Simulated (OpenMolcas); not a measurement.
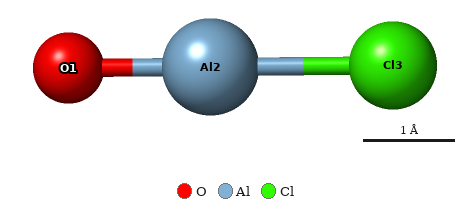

*The input geometry (ball-and-stick view, seen on its broad side; atoms are numbered from 1 in the order of the input). Sticks mark near contacts.*

Single-point calculation of AlClO (part 1 of 2)

The run: single-point calculation of AlClO, multiplicity 3. Method and program: CCSD(T)/STO-3G, ROHF (OpenMolcas 26.06).

The run did not end well. The geometry is that of the parent species in another charge or spin state. The geometry comes from this level: GFN2-xTB.

Input:
```
* AlClO CCSD(T)

&gateway
  baslib = $CurrDir
  coord = struct.xyz
  basis = STO-3G
  group = NoSym

&seward

&scf
  uhf
  spin = 3
  thresholds = 1e-10 1e-07 1e-07 1e-05
  prorbitals = 1 1

&rasscf
  fileorb = $Project.UnaOrb
  spin = 3
  nactel = 2 0 0
  inactive = 18
  ras2 = 2
  outorbitals = Canonical
  orblisting = Nothing

&motra
  jobiph
  frozen = 11

&ccsdt
  cct
  triples = 3
  iterations = 80
  accuracy = 1e-08
  extrapolation = 5 4
```

File struct.xyz:
```
3

O      0.107470     1.694260     0.245960
Al     0.009340     0.147220     0.021380
Cl    -0.116820    -1.841490    -0.267330
```

Launch command:
```bash
export MOLCAS_MEM=1860
pymolcas mol.input > mol.log
```

The program's output:
```
--- Start Module: gateway ---

                                              &GATEWAY

                       available to each process: 1.9 GB of memory, 1 thread

 Basis Set     1 Label: O.STO-3G
 Basis set is read from library:.
 basistype.tbl is not found

 Basis Set     2 Label: AL.STO-3G
 Basis set is read from library:.
 basistype.tbl is not found

 Basis Set     3 Label: CL.STO-3G
 Basis set is read from library:.
 basistype.tbl is not found

++    Symmetry information:
      ---------------------

                    Character Table for C1

                             E
                    a        1  x, y, xy, Rz, z, xz, Ry, yz, Rx, I
--

++    Basis set information:
      ----------------------

      Basis set label: O.STO-3G.........

      Electronic valence basis set:
      ------------------
      Associated Effective Charge   8.000000 au
      Associated Actual Charge      8.000000 au
      Nuclear Model: Point charge

      Shell  nPrim  nBasis  Cartesian Spherical Contaminant
         s       6       2        X
         p       3       1        X

      Basis set label: AL.STO-3G.........

      Electronic valence basis set:
      ------------------
      Associated Effective Charge  13.000000 au
      Associated Actual Charge     13.000000 au
      Nuclear Model: Point charge

      Shell  nPrim  nBasis  Cartesian Spherical Contaminant
         s       9       3        X
         p       6       2        X

      Basis set label: CL.STO-3G.........

      Electronic valence basis set:
      ------------------
      Associated Effective Charge  17.000000 au
      Associated Actual Charge     17.000000 au
      Nuclear Model: Point charge

      Shell  nPrim  nBasis  Cartesian Spherical Contaminant
         s       9       3        X
         p       6       2        X
--

++    Molecular structure info:
      -------------------------

                    ************************************************
                    **** Cartesian Coordinates / bohr, angstrom ****
                    ************************************************

     Center  Label                x              y              z                     x              y              z
        1      O1               0.203089       3.201687       0.464797              0.107470       1.694260       0.245960
        2      AL2              0.017650       0.278205       0.040402              0.009340       0.147220       0.021380
        3      CL3             -0.220758      -3.479912      -0.505180             -0.116820      -1.841490      -0.267330

                    ***************************************
                    *    InterNuclear Distances / bohr    *
                    ***************************************

               1 O1            2 AL2           3 CL3
    1 O1       0.000000
    2 AL2      2.959940        0.000000
    3 CL3      6.764929        3.804989        0.000000

                    *******************************************
                    *    InterNuclear Distances / angstrom    *
                    *******************************************

               1 O1            2 AL2           3 CL3
    1 O1       0.000000
    2 AL2      1.566333        0.000000
    3 CL3      3.579846        2.013514        0.000000
--

            Nuclear Potential Energy            113.32116476 au

--- Stop Module: gateway /rc=_RC_ALL_IS_WELL_ ---

--- Start Module: seward ---

                                              &SEWARD

                       available to each process: 1.9 GB of memory, 1 thread

               SEWARD will generate:
                  Multipole Moment integrals up to order  2
                  Kinetic Energy integrals
                  Nuclear Attraction integrals (point charge)
                  One-Electron Hamiltonian integrals
                  Velocity integrals
                  Orbital angular momentum around ( -0.0513  -0.8079  -0.1173 )
                  Velocity quadrupole around ( -0.0513  -0.8079  -0.1173 )
                  Two-Electron Repulsion integrals

                   Integrals are discarded if absolute value <: 1.00E-14
                   Integral cutoff threshold is set to       <: 1.00E-16

            Nuclear Potential Energy            113.32116476 au

      Basis set specifications :
      Symmetry species         a
      Basis functions           23

--- Stop Module: seward /rc=_RC_ALL_IS_WELL_ ---

--- Start Module: scf ---

                                                &SCF

                       available to each process: 1.9 GB of memory, 1 thread

++    Input section:
      --------------

      Header of the integral files:

      Cartesian coordinates in angstrom:
      -----------------------------------------------------
      No.  Label        X            Y            Z
      -----------------------------------------------------
       1   O1         0.10747000   1.69426000   0.24596000
       2   AL2        0.00934000   0.14722000   0.02138000
       3   CL3       -0.11682000  -1.84149000  -0.26733000
      -----------------------------------------------------
      Nuclear repulsion energy =  113.32116476
--

++    Orbital specifications:
      -----------------------

      Symmetry species               1
                                     a
      Frozen orbitals                0
      Start temperature = 0.500
      End temperature   = 0.010
      Temperature Factor= 0.460
      Deleted orbitals               0
      Total number of orbitals      23
      Number of basis functions     23
--

      Molecular charge                           0.000

++    Optimization specifications:
      ----------------------------

      SCF Algorithm: Conventional USCF
      D(i)-D(i-1) density differences are used
      Number of density matrices in core                 5
      Maximum number of NDDO SCF iterations            400
      Maximum number of HF SCF iterations              400
      Threshold for SCF energy change             1.00E-10
      Threshold for density matrix                1.00E-07
      Threshold for Fock matrix                   1.00E-07
      Threshold for linear dependence             1.00E-09
      Threshold at which DIIS is turned on        1.50E-01
      Maximum depth in the DIIS procedure                5
      Maximum depth in the BFGS Hessian update          30
      Threshold at which QNR/C2DIIS is turned on  7.50E-02
      Threshold for Norm(delta) (QNR/C2DIIS)      1.00E-05
      All orbitals punched on: UHFORB
--

      Input vectors read from INPORB
      Orbital file label: *Guess orbitals

++ Convergence information
                               UHF SCF        iterations: Energy and convergence statistics

Iter     Tot. SCF        One-elec.       Two-elec.     Energy      Max Dij or  Max Fij      DNorm      TNorm      AccCon     Time
         Energy          Energy          Energy        Change      Delta Norm                                                in Sec.
   1  -763.708355640 -1293.210227366   416.180706966   0.00E+00    7.55E-02*   7.32E-01*    1.03E+01   1.09E+02   None         0.
   2  -766.256410265 -1295.620470067   416.042895041  -2.55E+00*   2.43E-01*   1.39E-01*    4.23E+00   1.10E+02   EDIIS        0.
   3  -766.613629028 -1294.541662689   414.606868900  -3.57E-01*   5.36E-01*   2.25E-01*    2.19E+00   1.09E+02   EDIIS        0.
   4  -766.743859182 -1296.293644906   416.228620964  -1.30E-01*   2.37E-01*   2.50E-01*    2.84E+00   1.10E+02   EDIIS        0.
   5  -767.194140434 -1295.938453604   415.423148409  -4.50E-01*   1.30E-01*   5.29E-02*    1.42E+00   1.10E+02   EDIIS        0.
   6  -767.213852332 -1295.899513985   415.364496893  -1.97E-02*   6.16E-02*   2.78E-02*    4.38E-01   1.10E+02   EDIIS        0.
   7  -767.216968733 -1295.812103813   415.273970320  -3.12E-03*   3.51E-02*   1.52E-02*    2.41E-01   1.10E+02   EDIIS        0.
   8  -767.217800381 -1295.811131803   415.272166662  -8.32E-04*   1.53E-02*   6.97E-03*    8.66E-02   1.10E+02   EDIIS        0.
   9  -767.218028788 -1295.795930544   415.256736995  -2.28E-04*   8.87E-03*   3.89E-03*    5.69E-02   1.10E+02   EDIIS        0.
  10  -767.218612316 -1295.794209577   415.254432500  -5.84E-04*   7.78E-03*   5.21E-03*    8.64E-02   1.10E+02   EDIIS        0.
  11  -767.357628799 -1295.791964832   415.113171272  -1.39E-01*   1.71E-01*   7.06E-02*    1.28E+00   1.10E+02   EDIIS        0.
  12  -767.367704449 -1295.803524590   415.114655381  -1.01E-02*   7.46E-02*   2.54E-02*    3.12E-01   1.10E+02   EDIIS        0.
  13  -767.370940593 -1295.826235340   415.134129986  -3.24E-03*   4.25E-02*   1.68E-02*    1.84E-01   1.10E+02   EDIIS        0.

       Fermi aufbau procedure completed!
      nOcc(alpha)=   20
      nOcc(beta) =   18

  14  -767.372019509 -1295.831561532   415.138377262  -1.08E-03*   3.88E-03*   2.05E-02*    1.02E-01   1.10E+02   c2DIIS       0.
  15  -767.372532293 -1295.841421556   415.147724502  -5.13E-04*   3.23E-03*   7.48E-04*    1.41E-02   1.10E+02   QNRc2DIIS    0.
  16  -767.372535120 -1295.840284241   415.146584360  -2.83E-06*   1.62E-03*   2.61E-04*    8.06E-03   1.10E+02   QNRc2DIIS    0.
  17  -767.372535569 -1295.840375331   415.146675001  -4.49E-07*   5.83E-04*   7.82E-05*    3.43E-03   1.10E+02   QNRc2DIIS    0.
  18  -767.372535611 -1295.840361966   415.146661595  -4.20E-08*   1.21E-04*   1.74E-05*    1.15E-03   1.10E+02   QNRc2DIIS    0.
  19  -767.372535613 -1295.840339954   415.146639581  -2.11E-09*   4.27E-05*   4.49E-06*    2.24E-04   1.10E+02   QNRc2DIIS    0.
  20  -767.372535613 -1295.840337010   415.146636636  -1.98E-10*   1.36E-05*   1.49E-06*    7.68E-05   1.10E+02   QNRc2DIIS    0.
  21  -767.372535613 -1295.840337170   415.146636796  -1.88E-11    3.68E-06    2.85E-07*    2.67E-05   1.10E+02   QNRc2DIIS    0.
  22  -767.372535613 -1295.840336222   415.146635848  -1.14E-12    6.09E-07    1.01E-07*    7.01E-06   1.10E+02   QNRc2DIIS    0.
  23  -767.372535613 -1295.840336152   415.146635778  -3.41E-13    1.34E-06    9.48E-08     1.25E-06   1.10E+02   QNRc2DIIS    0.

       Convergence after  23 Iterations
--

 *****************************************************************************************************************************
 *                                             SCF/KS-DFT Program, Final results                                             *
 *                                                       Final Results                                                       *
 *****************************************************************************************************************************

::    Total SCF energy                               -767.3725356134
      One-electron energy                           -1295.8403361515
      Two-electron energy                             415.1466357778
      Nuclear repulsion energy                        113.3211647604
      Kinetic energy (interpolated)                   757.2123197113
      Virial theorem                                    1.0134179221
      Total spin, S(S+1)                                2.0083389427
      Total spin, S                                     1.0027770768
      Max non-diagonal density matrix element           0.0000008599
      Max non-diagonal Fock matrix element              0.0000001077

      All orbitals with orbital energies smaller than  E(LUMO)+0.5 are printed

++    Molecular orbitals:
      -------------------

      Title: UHF orbitals (alpha)

      Molecular orbitals for symmetry species 1: a

          Orbital            1         2         3         4         5         6         7         8         9        10
          Energy         -103.5304  -57.8152  -20.1868  -10.2352   -7.6823   -7.6726   -7.6724   -4.7652   -2.9828   -2.9779
          Occ. No.          1.0000    1.0000    1.0000    1.0000    1.0000    1.0000    1.0000    1.0000    1.0000    1.0000

          Orbital           11        12        13        14        15        16        17        18        19        20
          Energy           -2.9763   -1.2713   -0.9535   -0.5191   -0.5067   -0.4408   -0.4167   -0.3470   -0.3437   -0.0904
          Occ. No.          1.0000    1.0000    1.0000    1.0000    1.0000    1.0000    1.0000    1.0000    1.0000    1.0000

          Orbital           21        22
          Energy            0.2981    0.3103
          Occ. No.          0.0000    0.0000

--

      All orbitals with orbital energies smaller than  E(LUMO)+0.5 are printed

++    Molecular orbitals:
      -------------------

      Title: UHF orbitals (beta)

      Molecular orbitals for symmetry species 1: a

          Orbital            1         2         3         4         5         6         7         8         9        10
          Energy         -103.5275  -57.8052  -20.1503  -10.2308   -7.6709   -7.6709   -7.6688   -4.7441   -2.9785   -2.9686
          Occ. No.          1.0000    1.0000    1.0000    1.0000    1.0000    1.0000    1.0000    1.0000    1.0000    1.0000

          Orbital           11        12        13        14        15        16        17        18        19        20
          Energy           -2.9668   -1.0603   -0.9248   -0.4193   -0.3625   -0.3451   -0.3385   -0.3277    0.2430    0.3064
          Occ. No.          1.0000    1.0000    1.0000    1.0000    1.0000    1.0000    1.0000    1.0000    0.0000    0.0000

          Orbital           21        22
          Energy            0.3787    0.4946
          Occ. No.          0.0000    0.0000

--

++    Molecular charges:
      ------------------

      Mulliken charges per centre and basis function type
      ---------------------------------------------------

                            O1                      AL2                     CL3
                     alpha        beta       alpha        beta       alpha        beta
      1s           1.9875      1.9561      2.9933      2.3915      2.9987      2.9905
      2px          0.9364      0.4424      1.0975      1.0705      1.9661      1.9685
      2pz          0.9351      0.4894      1.0994      1.0767      1.9659      1.9650
      2py          0.9307      0.6810      1.1449      1.2237      1.9444      1.7447
      Total        4.7898      3.5689      6.3352      5.7624      8.8750      8.6687
      Total              8.3587                 12.0976                 17.5438

      Charge           -0.3587                  0.9024                 -0.5438

      Total electronic charge=   38.000000

      Total            charge=   -0.000000
--

++    Molecular orbitals:
      -------------------

      Title: Natural orbitals

      Molecular orbitals for symmetry species 1: a

          Orbital            1         2         3         4         5         6         7         8         9        10
          Energy         -103.5290  -57.8102  -20.1677  -10.2330   -7.6755   -7.6714   -7.6716   -4.7546   -2.9805   -2.7987
          Occ. No.          2.0000    2.0000    2.0000    2.0000    2.0000    2.0000    2.0000    2.0000    2.0000    2.0000

          Orbital           11        12        13        14        15        16        17        18        19        20
          Energy           -2.8754   -1.0007   -0.9209   -0.4536   -0.3865   -0.5181   -0.4358   -0.5867   -0.0848    0.1051
          Occ. No.          2.0000    2.0000    2.0000    2.0000    2.0000    1.9999    1.9998    1.9961    1.0000    1.0000

          Orbital           21        22        23
          Energy            0.8597    0.3444    0.3506
          Occ. No.          0.0039    0.0002    0.0001

--

++    Molecular properties:
      ---------------------

      Charge (e):
                      =   -0.0000
      Dipole Moment (debye):
      Origin of the operator (angstrom)=   -0.0271   -0.4275   -0.0621
                   X=  1.6929E-01               Y=  2.6698E+00               Z=  3.8752E-01           Total=  2.7031E+00
      Quadrupole Moment (debye*angstrom):
      Origin of the operator (angstrom)=   -0.0271   -0.4275   -0.0621
                  XX= -2.2787E+01              XY= -9.2597E-01              XZ=  3.6512E-01              YY= -3.6202E+01
                  YZ= -1.9808E+00              ZZ= -2.3064E+01
      In traceless form (debye*angstrom)
                  XX=  6.8453E+00              XY= -1.3890E+00              XZ=  5.4767E-01              YY= -1.3277E+01
                  YZ= -2.9712E+00              ZZ=  6.4313E+00
--

--- Stop Module: scf /rc=_RC_ALL_IS_WELL_ ---
--- Module scf spent 1 second ---

--- Start Module: rasscf ---

                                              &RASSCF

                       available to each process: 1.9 GB of memory, 1 thread

      Header of the ONEINT file:
      --------------------------

      OrdInt status: non-squared
```

Timing: the OpenMolcas run behind this (3 atoms in its input) lasted 4.2 s of wall time on one thread of Intel Xeon Platinum 8259CL (Skylake/Cascade Lake). The host was shared, so the time is rough.
